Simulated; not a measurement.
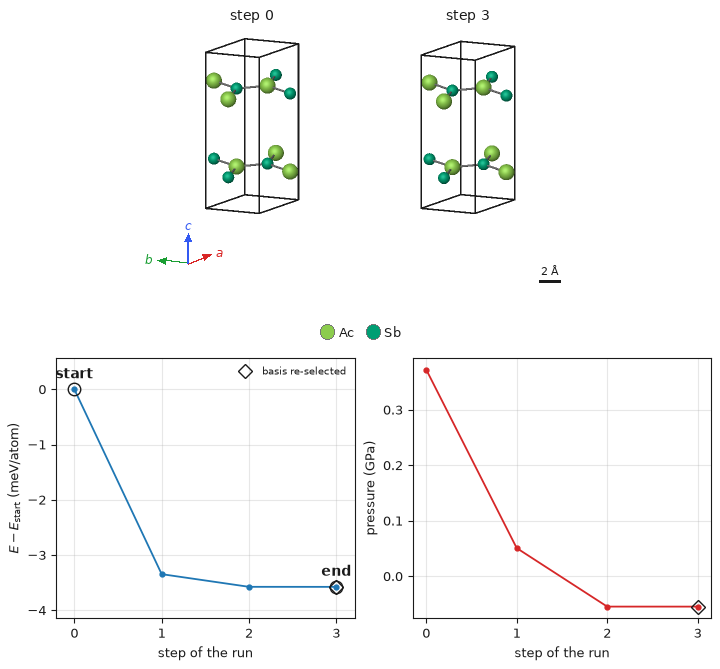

First and last geometry of a relaxation of a crystal of AcSb (built on the hBN type), with the history of the run. A ball-and-stick model of the cell of the calculation, seen from a free direction.

Case: volume × 0.960.

Computed with an electronic-structure code, DFT PBEsol, scalar-relativistic, plane waves, PAW. Settings: plane-wave cutoff 600 eV; k-point mesh 6 × 6 × 2; occupations gaussian; smearing width 0.05 eV; no spin polarisation; cell relaxed at fixed volume; force threshold 0.01 eV/Å; at most 40 steps.

### What do the curves and the structures tell?

It converged. Over 2 accepted moves (3 points after the start) the energy falls by 3.6 meV per atom. All forces vanish by symmetry, so only the cell relaxes. Pressure: 0.37 GPa at the start and −0.05 GPa at the end. At 1 point the geometry stayed and the basis and grid were re-selected for the new cell (energy shift of less than 0.05 meV per atom at most each time). The atoms keep their places relative to the cell (all moves are under 0.005 Å). The drawn cell changes at constant volume: a 5.389 → 5.439 Å (+0.9 %), b 5.389 → 5.438 Å (+0.9 %), c 16.163 → 15.873 Å (−1.8 %). Near-neighbour distances that change, for instance: Ac–Sb 3.112 → 3.140 Å. The space group stays P6_3/mmc (No. 194).

```json
{"step": "0", "E − E(0), meV/atom": "0.00", "pressure, GPa": "0.37", "note": ""}
{"step": "1", "E − E(0), meV/atom": "-3.35", "pressure, GPa": "0.05", "note": ""}
{"step": "2", "E − E(0), meV/atom": "-3.58", "pressure, GPa": "-0.05", "note": ""}
{"step": "3", "E − E(0), meV/atom": "-3.58", "pressure, GPa": "-0.05", "note": "same geometry, new basis"}
```

The PBEsol fixed-volume relaxation behind this (4 atoms in its input) took 36 s (wall time) on 4 threads of Arm Neoverse V1. Command: `dft run input.yaml --threads 4 --pin off --max-ram 4096MiB --backend cpu --events-out ev --progress --plain --runs-dir out`. The host was shared with other jobs. The program was a development build.
